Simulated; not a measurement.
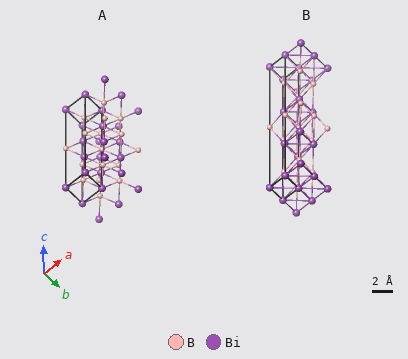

Two geometries of crystalline BiB (built on the CuPt (L1_1)_166 type) (coarse preliminary run), drawn at one scale. One is the start of a relaxation, the other its converged end. A ball-and-stick model of the conventional cell (3 times the calculation's cell), repeated 2 × 2 × 1 with one cell outlined, seen from a free direction. Lengths and directions refer to the drawn axes.

Level of theory: DFT PBE, scalar-relativistic, plane waves, PAW. Set-up: plane-wave cutoff 420 eV; k-point mesh 6 × 6 × 6; occupations gaussian; smearing width 0.1 eV; no spin polarisation; cell and atoms relaxed; force threshold 0.04 eV/Å; at most 70 steps.

**Which geometry has the lower energy?**

Structure A is the relaxed one. Case: CuPt (L1_1) type (R-3m, No. 166). After 12 accepted moves (15 points after the start) the energy has fallen by 2.060 eV per cell of the calculation. All forces vanish by symmetry, so only the cell relaxes. The pressure goes from 18.61 to 0.10 GPa. The line search rejected the trial step at point 10 of the run, counted from 0. At 2 points the geometry stayed and the basis and grid were re-selected for the new cell (energy shift of 79.6 meV per cell of the calculation at most each time). The atoms keep their places relative to the cell (all moves are under 0.005 Å). The drawn cell changes as follows: a = b 2.970 → 3.730 Å (+25.6 %), c 14.188 → 9.185 Å (−35.3 %); the volume changes by +2.1 %. Among the contacts that change: Bi–Bi 2.970 → 3.730 Å, B–Bi 2.921 → 2.642 Å. The space group, which depends on the tolerance, stays R-3m (No. 166). Cost: 18 s on 1 thread of Arm Neoverse V2 (shared host), peak memory 0.3 GiB.
